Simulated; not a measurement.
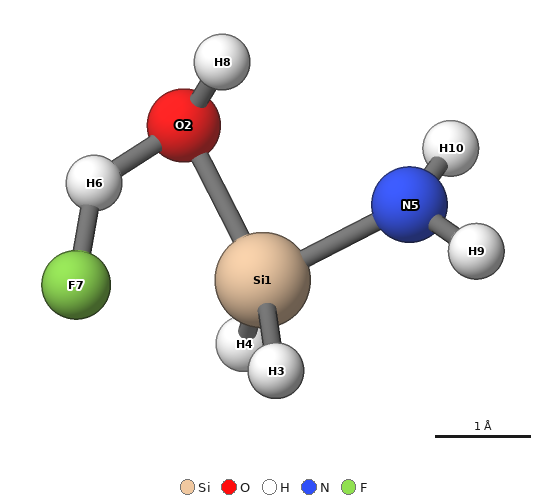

**Figure 1.** The structure as given in the input (ball-and-stick view, seen at a tilt; atoms are numbered from 1 in the order of the input). Bond lengths as drawn: F–H 1.16 Å, H–N 1.02 Å, H–O 0.98 to 1.23 Å, H–Si 1.49 to 1.50 Å, N–Si 1.76 Å and O–Si 1.86 Å.

## SiNH6OF: molecular dynamics (part 1 of 3)

The run: molecular dynamics of SiNH6OF. Method and program: UKS PBE-D4/6-31G*.

It belongs to a series of runs on one base structure; here: dynamics from the highest image of the converged band. Figures and captions count atoms from 1; the log counts them from 0 in places.

### Output
```
Engine: dft, x86_64-unknown-linux-gnu
Functional definition: PBE
  parameter kappa = 0.804
  parameter beta = 0.06672455060314922
  exchange = pbe_x(kappa = kappa, mu = beta*pi^2/3)
  correlation = pbe_c(beta = beta)
925 factors; their error is unknown
mean field evaluation 1: about -14207.9017 eV, gradient 5.4e1 eV
mean field evaluation 2: about -14175.1339 eV, gradient 9.7e1 eV
mean field evaluation 4: about -14218.4135 eV, gradient 8.6e0 eV
mean field evaluation 8: about -14218.6397 eV, gradient 2.8e-1 eV
mean field evaluation 16: about -14218.5807 eV, gradient 5.4e-5 eV
mean field -14218.58074453 eV, -522.5232046612 hartree, gradient 5.4e-5 eV, S^2 0.000000; 0 other end points of the search recorded, 0 dependent functions left out
the calculation of the forces begins
reference -14218.58077580 eV, -522.5232058103 hartree; 22, 22 occupied and 54, 54 virtual orbitals, 925 factors
md step     0: t =     0.00 fs  T =   300.0 K  F+E_penalty+E_count = -14218.73791686 eV  E_kin = 0.310224 eV  conserved = -14218.42769286 eV  (28 SCF iters)
these checks for a lower state are left out or cut short: starts, cluster_reference, orbital_swaps, neighbouring_geometries, increment
925 factors; their error is unknown
mean field -14218.56871829 eV, -522.5227627051 hartree, gradient 5.1e-6 eV, S^2 0.000000; 0 other end points of the search recorded, 0 dependent functions left out
the calculation of the forces begins
reference -14218.56874956 eV, -522.5227638543 hartree; 22, 22 occupied and 54, 54 virtual orbitals, 925 factors
md step     1: t =     0.50 fs  T =   288.6 K  F+E_penalty+E_count = -14218.72585833 eV  E_kin = 0.298486 eV  conserved = -14218.42737216 eV  (31 SCF iters)
[... from here on the SCF iterations and repeated set-up lines of each step are left out, up to the last step ...]
md step     2: t =     1.00 fs  T =   258.8 K  F+E_penalty+E_count = -14218.69419032 eV  E_kin = 0.267582 eV  conserved = -14218.42660846 eV  (30 SCF iters)
md step     3: t =     1.50 fs  T =   221.5 K  F+E_penalty+E_count = -14218.65473651 eV  E_kin = 0.229016 eV  conserved = -14218.42572069 eV  (30 SCF iters)
md step     4: t =     2.00 fs  T =   189.7 K  F+E_penalty+E_count = -14218.62126400 eV  E_kin = 0.196177 eV  conserved = -14218.42508697 eV  (30 SCF iters)
md step     5: t =     2.50 fs  T =   172.8 K  F+E_penalty+E_count = -14218.60362007 eV  E_kin = 0.178657 eV  conserved = -14218.42496323 eV  (30 SCF iters)
md step     6: t =     3.00 fs  T =   172.6 K  F+E_penalty+E_count = -14218.60379750 eV  E_kin = 0.178458 eV  conserved = -14218.42533982 eV  (32 SCF iters)
md step     7: t =     3.50 fs  T =   183.8 K  F+E_penalty+E_count = -14218.61600744 eV  E_kin = 0.190025 eV  conserved = -14218.42598216 eV  (32 SCF iters)
md step     8: t =     4.00 fs  T =   196.9 K  F+E_penalty+E_count = -14218.63020150 eV  E_kin = 0.203595 eV  conserved = -14218.42660622 eV  (31 SCF iters)
md step     9: t =     4.50 fs  T =   202.6 K  F+E_penalty+E_count = -14218.63651813 eV  E_kin = 0.209511 eV  conserved = -14218.42700755 eV  (31 SCF iters)
md step    10: t =     5.00 fs  T =   195.0 K  F+E_penalty+E_count = -14218.62867057 eV  E_kin = 0.201603 eV  conserved = -14218.42706748 eV  (31 SCF iters)
md step    11: t =     5.50 fs  T =   173.3 K  F+E_penalty+E_count = -14218.60595529 eV  E_kin = 0.179226 eV  conserved = -14218.42672944 eV  (30 SCF iters)
md step    12: t =     6.00 fs  T =   143.1 K  F+E_penalty+E_count = -14218.57404712 eV  E_kin = 0.147998 eV  conserved = -14218.42604912 eV  (30 SCF iters)
md step    13: t =     6.50 fs  T =   114.6 K  F+E_penalty+E_count = -14218.54383404 eV  E_kin = 0.118546 eV  conserved = -14218.42528795 eV  (31 SCF iters)
md step    14: t =     7.00 fs  T =    98.9 K  F+E_penalty+E_count = -14218.52714569 eV  E_kin = 0.102272 eV  conserved = -14218.42487327 eV  (31 SCF iters)
md step    15: t =     7.50 fs  T =   101.7 K  F+E_penalty+E_count = -14218.53027235 eV  E_kin = 0.105155 eV  conserved = -14218.42511728 eV  (31 SCF iters)
md step    16: t =     8.00 fs  T =   119.4 K  F+E_penalty+E_count = -14218.54941087 eV  E_kin = 0.123483 eV  conserved = -14218.42592809 eV  (30 SCF iters)
md step    17: t =     8.50 fs  T =   140.5 K  F+E_penalty+E_count = -14218.57211073 eV  E_kin = 0.145263 eV  conserved = -14218.42684791 eV  (31 SCF iters)
md step    18: t =     9.00 fs  T =   151.6 K  F+E_penalty+E_count = -14218.58413896 eV  E_kin = 0.156752 eV  conserved = -14218.42738689 eV  (29 SCF iters)
md step    19: t =     9.50 fs  T =   144.8 K  F+E_penalty+E_count = -14218.57699520 eV  E_kin = 0.149696 eV  conserved = -14218.42729910 eV  (29 SCF iters)
md step    20: t =    10.00 fs  T =   121.1 K  F+E_penalty+E_count = -14218.55184023 eV  E_kin = 0.125192 eV  conserved = -14218.42664871 eV  (30 SCF iters)
md step    21: t =    10.50 fs  T =    89.8 K  F+E_penalty+E_count = -14218.51860430 eV  E_kin = 0.092860 eV  conserved = -14218.42574455 eV  (32 SCF iters)
md step    22: t =    11.00 fs  T =    64.0 K  F+E_penalty+E_count = -14218.49120027 eV  E_kin = 0.066192 eV  conserved = -14218.42500817 eV  (31 SCF iters)
md step    23: t =    11.50 fs  T =    54.4 K  F+E_penalty+E_count = -14218.48100926 eV  E_kin = 0.056242 eV  conserved = -14218.42476719 eV  (31 SCF iters)
md step    24: t =    12.00 fs  T =    64.6 K  F+E_penalty+E_count = -14218.49183577 eV  E_kin = 0.066762 eV  conserved = -14218.42507334 eV  (32 SCF iters)
md step    25: t =    12.50 fs  T =    90.2 K  F+E_penalty+E_count = -14218.51902157 eV  E_kin = 0.093313 eV  conserved = -14218.42570880 eV  (31 SCF iters)
md step    26: t =    13.00 fs  T =   122.1 K  F+E_penalty+E_count = -14218.55264512 eV  E_kin = 0.126270 eV  conserved = -14218.42637485 eV  (30 SCF iters)
md step    27: t =    13.50 fs  T =   150.1 K  F+E_penalty+E_count = -14218.58212059 eV  E_kin = 0.155259 eV  conserved = -14218.42686119 eV  (29 SCF iters)
md step    28: t =    14.00 fs  T =   166.9 K  F+E_penalty+E_count = -14218.59965861 eV  E_kin = 0.172590 eV  conserved = -14218.42706850 eV  (30 SCF iters)
md step    29: t =    14.50 fs  T =   169.3 K  F+E_penalty+E_count = -14218.60206504 eV  E_kin = 0.175119 eV  conserved = -14218.42694556 eV  (29 SCF iters)
md step    30: t =    15.00 fs  T =   159.7 K  F+E_penalty+E_count = -14218.59159270 eV  E_kin = 0.165114 eV  conserved = -14218.42647920 eV  (29 SCF iters)
md step    31: t =    15.50 fs  T =   145.2 K  F+E_penalty+E_count = -14218.57593591 eV  E_kin = 0.150158 eV  conserved = -14218.42577837 eV  (30 SCF iters)
md step    32: t =    16.00 fs  T =   136.4 K  F+E_penalty+E_count = -14218.56621094 eV  E_kin = 0.141058 eV  conserved = -14218.42515280 eV  (30 SCF iters)
md step    33: t =    16.50 fs  T =   142.2 K  F+E_penalty+E_count = -14218.57204777 eV  E_kin = 0.147050 eV  conserved = -14218.42499764 eV  (30 SCF iters, 3 dispersion substeps)
md step    34: t =    17.00 fs  T =   164.6 K  F+E_penalty+E_count = -14218.59569546 eV  E_kin = 0.170209 eV  conserved = -14218.42548656 eV  (29 SCF iters, 3 dispersion substeps)
md step    35: t =    17.50 fs  T =   196.5 K  F+E_penalty+E_count = -14218.62959005 eV  E_kin = 0.203219 eV  conserved = -14218.42637126 eV  (29 SCF iters, 3 dispersion substeps)
md step    36: t =    18.00 fs  T =   225.3 K  F+E_penalty+E_count = -14218.66012560 eV  E_kin = 0.232980 eV  conserved = -14218.42714572 eV  (30 SCF iters, 3 dispersion substeps)
md step    37: t =    18.50 fs  T =   239.7 K  F+E_penalty+E_count = -14218.67528270 eV  E_kin = 0.247886 eV  conserved = -14218.42739641 eV  (30 SCF iters, 3 dispersion substeps)
md step    38: t =    19.00 fs  T =   235.9 K  F+E_penalty+E_count = -14218.67099197 eV  E_kin = 0.243968 eV  conserved = -14218.42702372 eV  (30 SCF iters, 3 dispersion substeps)
md step    39: t =    19.50 fs  T =   219.1 K  F+E_penalty+E_count = -14218.65277721 eV  E_kin = 0.226528 eV  conserved = -14218.42624951 eV  (30 SCF iters, 3 dispersion substeps)
md step    40: t =    20.00 fs  T =   200.1 K  F+E_penalty+E_count = -14218.63240424 eV  E_kin = 0.206921 eV  conserved = -14218.42548367 eV  (30 SCF iters, 3 dispersion substeps)
md step    41: t =    20.50 fs  T =   190.0 K  F+E_penalty+E_count = -14218.62160424 eV  E_kin = 0.196502 eV  conserved = -14218.42510227 eV  (30 SCF iters, 3 dispersion substeps)
md step    42: t =    21.00 fs  T =   194.4 K  F+E_penalty+E_count = -14218.62630488 eV  E_kin = 0.201068 eV  conserved = -14218.42523656 eV  (29 SCF iters, 3 dispersion substeps)
md step    43: t =    21.50 fs  T =   211.6 K  F+E_penalty+E_count = -14218.64452717 eV  E_kin = 0.218794 eV  conserved = -14218.42573304 eV  (31 SCF iters, 3 dispersion substeps)
md step    44: t =    22.00 fs  T =   234.3 K  F+E_penalty+E_count = -14218.66856717 eV  E_kin = 0.242252 eV  conserved = -14218.42631480 eV  (29 SCF iters, 3 dispersion substeps)
md step    45: t =    22.50 fs  T =   253.8 K  F+E_penalty+E_count = -14218.68918815 eV  E_kin = 0.262420 eV  conserved = -14218.42676766 eV  (29 SCF iters, 3 dispersion substeps)
md step    46: t =    23.00 fs  T =   263.1 K  F+E_penalty+E_count = -14218.69907558 eV  E_kin = 0.272080 eV  conserved = -14218.42699522 eV  (31 SCF iters, 3 dispersion substeps)
md step    47: t =    23.50 fs  T =   258.8 K  F+E_penalty+E_count = -14218.69460124 eV  E_kin = 0.267643 eV  conserved = -14218.42695808 eV  (30 SCF iters, 3 dispersion substeps)
md step    48: t =    24.00 fs  T =   241.7 K  F+E_penalty+E_count = -14218.67659214 eV  E_kin = 0.249967 eV  conserved = -14218.42662474 eV  (30 SCF iters, 3 dispersion substeps)
md step    49: t =    24.50 fs  T =   217.3 K  F+E_penalty+E_count = -14218.65072695 eV  E_kin = 0.224710 eV  conserved = -14218.42601714 eV  (30 SCF iters, 3 dispersion substeps)
md step    50: t =    25.00 fs  T =   194.9 K  F+E_penalty+E_count = -14218.62688967 eV  E_kin = 0.201570 eV  conserved = -14218.42531999 eV  (31 SCF iters, 3 dispersion substeps)
md step    51: t =    25.50 fs  T =   184.8 K  F+E_penalty+E_count = -14218.61604175 eV  E_kin = 0.191148 eV  conserved = -14218.42489408 eV  (31 SCF iters, 3 dispersion substeps)
md step    52: t =    26.00 fs  T =   193.1 K  F+E_penalty+E_count = -14218.62469107 eV  E_kin = 0.199631 eV  conserved = -14218.42505963 eV  (30 SCF iters, 3 dispersion substeps)
md step    53: t =    26.50 fs  T =   217.0 K  F+E_penalty+E_count = -14218.65022916 eV  E_kin = 0.224434 eV  conserved = -14218.42579565 eV  (31 SCF iters, 3 dispersion substeps)
md step    54: t =    27.00 fs  T =   246.3 K  F+E_penalty+E_count = -14218.68137970 eV  E_kin = 0.254684 eV  conserved = -14218.42669617 eV  (30 SCF iters, 3 dispersion substeps)
md step    55: t =    27.50 fs  T =   267.9 K  F+E_penalty+E_count = -14218.70430870 eV  E_kin = 0.277051 eV  conserved = -14218.42725744 eV  (31 SCF iters, 3 dispersion substeps)
md step    56: t =    28.00 fs  T =   273.7 K  F+E_penalty+E_count = -14218.71026141 eV  E_kin = 0.283060 eV  conserved = -14218.42720155 eV  (31 SCF iters, 3 dispersion substeps)
md step    57: t =    28.50 fs  T =   264.3 K  F+E_penalty+E_count = -14218.69989690 eV  E_kin = 0.273299 eV  conserved = -14218.42659815 eV  (30 SCF iters, 3 dispersion substeps)
md step    58: t =    29.00 fs  T =   248.1 K  F+E_penalty+E_count = -14218.68231296 eV  E_kin = 0.256521 eV  conserved = -14218.42579211 eV  (30 SCF iters, 3 dispersion substeps)
md step    59: t =    29.50 fs  T =   236.5 K  F+E_penalty+E_count = -14218.66979722 eV  E_kin = 0.244588 eV  conserved = -14218.42520884 eV  (30 SCF iters, 3 dispersion substeps)
md step    60: t =    30.00 fs  T =   238.1 K  F+E_penalty+E_count = -14218.67132203 eV  E_kin = 0.246207 eV  conserved = -14218.42511478 eV  (32 SCF iters, 3 dispersion substeps)
md step    61: t =    30.50 fs  T =   254.3 K  F+E_penalty+E_count = -14218.68842946 eV  E_kin = 0.262953 eV  conserved = -14218.42547685 eV  (32 SCF iters, 3 dispersion substeps)
md step    62: t =    31.00 fs  T =   280.0 K  F+E_penalty+E_count = -14218.71559236 eV  E_kin = 0.289553 eV  conserved = -14218.42603976 eV  (31 SCF iters, 3 dispersion substeps)
md step    63: t =    31.50 fs  T =   307.0 K  F+E_penalty+E_count = -14218.74397873 eV  E_kin = 0.317444 eV  conserved = -14218.42653480 eV  (31 SCF iters, 3 dispersion substeps)
md step    64: t =    32.00 fs  T =   327.6 K  F+E_penalty+E_count = -14218.76561886 eV  E_kin = 0.338803 eV  conserved = -14218.42681580 eV  (31 SCF iters, 3 dispersion substeps)
md step    65: t =    32.50 fs  T =   337.5 K  F+E_penalty+E_count = -14218.77588087 eV  E_kin = 0.349034 eV  conserved = -14218.42684717 eV  (31 SCF iters)
md step    66: t =    33.00 fs  T =   336.2 K  F+E_penalty+E_count = -14218.77425863 eV  E_kin = 0.347631 eV  conserved = -14218.42662769 eV  (31 SCF iters)
md step    67: t =    33.50 fs  T =   327.1 K  F+E_penalty+E_count = -14218.76445100 eV  E_kin = 0.338284 eV  conserved = -14218.42616748 eV  (30 SCF iters)
md step    68: t =    34.00 fs  T =   317.6 K  F+E_penalty+E_count = -14218.75401067 eV  E_kin = 0.328452 eV  conserved = -14218.42555855 eV  (31 SCF iters)
md step    69: t =    34.50 fs  T =   316.8 K  F+E_penalty+E_count = -14218.75262687 eV  E_kin = 0.327579 eV  conserved = -14218.42504773 eV  (31 SCF iters)
md step    70: t =    35.00 fs  T =   331.9 K  F+E_penalty+E_count = -14218.76819084 eV  E_kin = 0.343233 eV  conserved = -14218.42495809 eV  (30 SCF iters)
md step    71: t =    35.50 fs  T =   364.1 K  F+E_penalty+E_count = -14218.80196654 eV  E_kin = 0.376523 eV  conserved = -14218.42544347 eV  (30 SCF iters)
md step    72: t =    36.00 fs  T =   406.3 K  F+E_penalty+E_count = -14218.84644988 eV  E_kin = 0.420149 eV  conserved = -14218.42630097 eV  (29 SCF iters)
md step    73: t =    36.50 fs  T =   446.2 K  F+E_penalty+E_count = -14218.88849966 eV  E_kin = 0.461423 eV  conserved = -14218.42707712 eV  (30 SCF iters, 3 dispersion substeps)
md step    74: t =    37.00 fs  T =   472.7 K  F+E_penalty+E_count = -14218.91618760 eV  E_kin = 0.488819 eV  conserved = -14218.42736866 eV  (30 SCF iters, 3 dispersion substeps)
md step    75: t =    37.50 fs  T =   481.5 K  F+E_penalty+E_count = -14218.92495726 eV  E_kin = 0.497904 eV  conserved = -14218.42705291 eV  (30 SCF iters, 3 dispersion substeps)
md step    76: t =    38.00 fs  T =   477.0 K  F+E_penalty+E_count = -14218.91956751 eV  E_kin = 0.493241 eV  conserved = -14218.42632656 eV  (30 SCF iters, 3 dispersion substeps)
md step    77: t =    38.50 fs  T =   469.5 K  F+E_penalty+E_count = -14218.91112168 eV  E_kin = 0.485537 eV  conserved = -14218.42558465 eV  (30 SCF iters, 3 dispersion substeps)
md step    78: t =    39.00 fs  T =   469.8 K  F+E_penalty+E_count = -14218.91104014 eV  E_kin = 0.485844 eV  conserved = -14218.42519633 eV  (29 SCF iters, 3 dispersion substeps)
md step    79: t =    39.50 fs  T =   483.6 K  F+E_penalty+E_count = -14218.92541914 eV  E_kin = 0.500129 eV  conserved = -14218.42529056 eV  (30 SCF iters, 3 dispersion substeps)
md step    80: t =    40.00 fs  T =   509.9 K  F+E_penalty+E_count = -14218.95296737 eV  E_kin = 0.527250 eV  conserved = -14218.42571759 eV  (30 SCF iters, 3 dispersion substeps)
md step    81: t =    40.50 fs  T =   542.4 K  F+E_penalty+E_count = -14218.98712467 eV  E_kin = 0.560913 eV  conserved = -14218.42621211 eV  (30 SCF iters, 3 dispersion substeps)
md step    82: t =    41.00 fs  T =   573.9 K  F+E_penalty+E_count = -14219.02005072 eV  E_kin = 0.593467 eV  conserved = -14218.42658381 eV  (30 SCF iters, 3 dispersion substeps)
md step    83: t =    41.50 fs  T =   598.5 K  F+E_penalty+E_count = -14219.04569429 eV  E_kin = 0.618926 eV  conserved = -14218.42676855 eV  (30 SCF iters, 3 dispersion substeps)
md step    84: t =    42.00 fs  T =   613.4 K  F+E_penalty+E_count = -14219.06104375 eV  E_kin = 0.634285 eV  conserved = -14218.42675831 eV  (31 SCF iters, 3 dispersion substeps)
md step    85: t =    42.50 fs  T =   618.8 K  F+E_penalty+E_count = -14219.06641715 eV  E_kin = 0.639879 eV  conserved = -14218.42653776 eV  (30 SCF iters, 3 dispersion substeps)
md step    86: t =    43.00 fs  T =   618.5 K  F+E_penalty+E_count = -14219.06564593 eV  E_kin = 0.639535 eV  conserved = -14218.42611132 eV  (30 SCF iters, 3 dispersion substeps)
md step    87: t =    43.50 fs  T =   619.0 K  F+E_penalty+E_count = -14219.06574306 eV  E_kin = 0.640140 eV  conserved = -14218.42560274 eV  (30 SCF iters, 3 dispersion substeps)
md step    88: t =    44.00 fs  T =   628.1 K  F+E_penalty+E_count = -14219.07474461 eV  E_kin = 0.649456 eV  conserved = -14218.42528830 eV  (30 SCF iters, 3 dispersion substeps)
md step    89: t =    44.50 fs  T =   649.9 K  F+E_penalty+E_count = -14219.09745021 eV  E_kin = 0.672008 eV  conserved = -14218.42544263 eV  (30 SCF iters, 3 dispersion substeps)
md step    90: t =    45.00 fs  T =   682.1 K  F+E_penalty+E_count = -14219.13142127 eV  E_kin = 0.705338 eV  conserved = -14218.42608373 eV  (29 SCF iters, 3 dispersion substeps)
md step    91: t =    45.50 fs  T =   715.6 K  F+E_penalty+E_count = -14219.16686985 eV  E_kin = 0.739981 eV  conserved = -14218.42688905 eV  (30 SCF iters, 3 dispersion substeps)
md step    92: t =    46.00 fs  T =   739.0 K  F+E_penalty+E_count = -14219.19155601 eV  E_kin = 0.764154 eV  conserved = -14218.42740204 eV  (30 SCF iters, 3 dispersion substeps)
md step    93: t =    46.50 fs  T =   745.0 K  F+E_penalty+E_count = -14219.19767813 eV  E_kin = 0.770342 eV  conserved = -14218.42733596 eV  (30 SCF iters, 3 dispersion substeps)
md step    94: t =    47.00 fs  T =   734.5 K  F+E_penalty+E_count = -14219.18626405 eV  E_kin = 0.759531 eV  conserved = -14218.42673349 eV  (30 SCF iters, 3 dispersion substeps)
md step    95: t =    47.50 fs  T =   716.2 K  F+E_penalty+E_count = -14219.16654062 eV  E_kin = 0.740608 eV  conserved = -14218.42593214 eV  (30 SCF iters, 3 dispersion substeps)
md step    96: t =    48.00 fs  T =   701.6 K  F+E_penalty+E_count = -14219.15082022 eV  E_kin = 0.725461 eV  conserved = -14218.42535955 eV  (30 SCF iters, 3 dispersion substeps)
md step    97: t =    48.50 fs  T =   698.9 K  F+E_penalty+E_count = -14219.14799519 eV  E_kin = 0.722721 eV  conserved = -14218.42527410 eV  (30 SCF iters, 3 dispersion substeps)
md step    98: t =    49.00 fs  T =   709.8 K  F+E_penalty+E_count = -14219.15957033 eV  E_kin = 0.733951 eV  conserved = -14218.42561983 eV  (30 SCF iters, 3 dispersion substeps)
md step    99: t =    49.50 fs  T =   729.4 K  F+E_penalty+E_count = -14219.18035796 eV  E_kin = 0.754231 eV  conserved = -14218.42612715 eV  (30 SCF iters, 3 dispersion substeps)
md step   100: t =    50.00 fs  T =   750.3 K  F+E_penalty+E_count = -14219.20243700 eV  E_kin = 0.775893 eV  conserved = -14218.42654380 eV  (30 SCF iters, 3 dispersion substeps)
md step   101: t =    50.50 fs  T =   766.2 K  F+E_penalty+E_count = -14219.21905293 eV  E_kin = 0.792285 eV  conserved = -14218.42676838 eV  (30 SCF iters, 3 dispersion substeps)
md step   102: t =    51.00 fs  T =   773.3 K  F+E_penalty+E_count = -14219.22641972 eV  E_kin = 0.799613 eV  conserved = -14218.42680695 eV  (30 SCF iters, 3 dispersion substeps)
md step   103: t =    51.50 fs  T =   770.9 K  F+E_penalty+E_count = -14219.22387860 eV  E_kin = 0.797212 eV  conserved = -14218.42666688 eV  (30 SCF iters, 3 dispersion substeps)
md step   104: t =    52.00 fs  T =   761.5 K  F+E_penalty+E_count = -14219.21382492 eV  E_kin = 0.787490 eV  conserved = -14218.42633474 eV  (30 SCF iters, 3 dispersion substeps)
md step   105: t =    52.50 fs  T =   750.3 K  F+E_penalty+E_count = -14219.20172848 eV  E_kin = 0.775869 eV  conserved = -14218.42585934 eV  (29 SCF iters, 3 dispersion substeps)
md step   106: t =    53.00 fs  T =   744.3 K  F+E_penalty+E_count = -14219.19511798 eV  E_kin = 0.769683 eV  conserved = -14218.42543463 eV  (30 SCF iters, 3 dispersion substeps)
md step   107: t =    53.50 fs  T =   749.6 K  F+E_penalty+E_count = -14219.20049725 eV  E_kin = 0.775162 eV  conserved = -14218.42533515 eV  (30 SCF iters, 3 dispersion substeps)
md step   108: t =    54.00 fs  T =   767.4 K  F+E_penalty+E_count = -14219.21927781 eV  E_kin = 0.793580 eV  conserved = -14218.42569811 eV  (30 SCF iters, 3 dispersion substeps)
md step   109: t =    54.50 fs  T =   792.5 K  F+E_penalty+E_count = -14219.24587899 eV  E_kin = 0.819521 eV  conserved = -14218.42635797 eV  (30 SCF iters, 3 dispersion substeps)
```

Cost: the PBE-D4/6-31G* dynamics run behind this (10 atoms in its input) needed 5.3 min of wall time on 2 threads of Intel Xeon Platinum 8375C (Ice Lake), with a peak memory of 0.16 GiB. The command was `dft run input.yaml --threads 2 --pin off --max-ram 3072MiB --backend cpu --events-out ev --progress --plain --runs-dir out`. The host was shared with other jobs. The program was a development build.
